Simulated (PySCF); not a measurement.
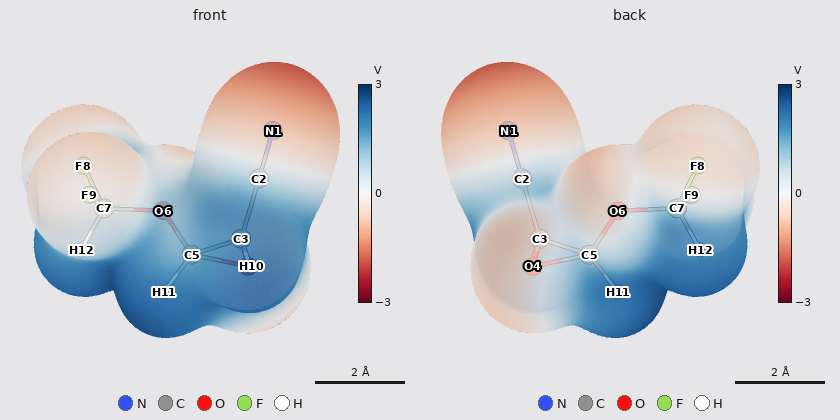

The picture shows: C₄H₃F₂NO₂. The molecular electrostatic potential painted on the density surface at 0.004 e/bohr³, seen from the front and from behind; red is negative and blue positive.

Geometry: GFN2-xTB.

Level of theory: PySCF, wB97X-D/def2-SVPD, SCF density, gas phase.

```yaml
atoms:
  - { symbol: N, position_ang: [-2.0069, 1.2377, 2.0993] }
  - { symbol: C, position_ang: [-1.8273, 0.5595, 1.1988] }
  - { symbol: C, position_ang: [-1.6160, -0.2668, 0.0472] }
  - { symbol: O, position_ang: [-1.1235, -1.5787, 0.2457] }
  - { symbol: C, position_ang: [-0.2484, -0.6998, -0.3157] }
  - { symbol: O, position_ang: [0.8274, -0.3178, 0.4838] }
  - { symbol: C, position_ang: [1.8433, 0.3020, -0.1662] }
  - { symbol: F, position_ang: [2.7953, 0.5760, 0.7175] }
  - { symbol: F, position_ang: [1.4348, 1.4853, -0.6929] }
  - { symbol: H, position_ang: [-2.3660, -0.1632, -0.7346] }
  - { symbol: H, position_ang: [0.0111, -0.8482, -1.3647] }
  - { symbol: H, position_ang: [2.2775, -0.2868, -1.0001] }
```

**Which sites attract a positive test charge, and which a negative one?**

A positive charge is drawn to the negative regions and a negative charge to the positive ones. The most negative region (about −1.8 V) lies over N1, the most positive (about +2.7 V) over C5, C7, H11 and H12. N1 is a likely acceptor of a hydrogen bond.

Timing: the TDDFT wB97X-D/def2-SVPD run behind this (12 atoms in its input) needed 97 s of wall time on one thread of Arm Neoverse N1, with a peak memory of 0.87 GiB. The host was shared with other jobs.
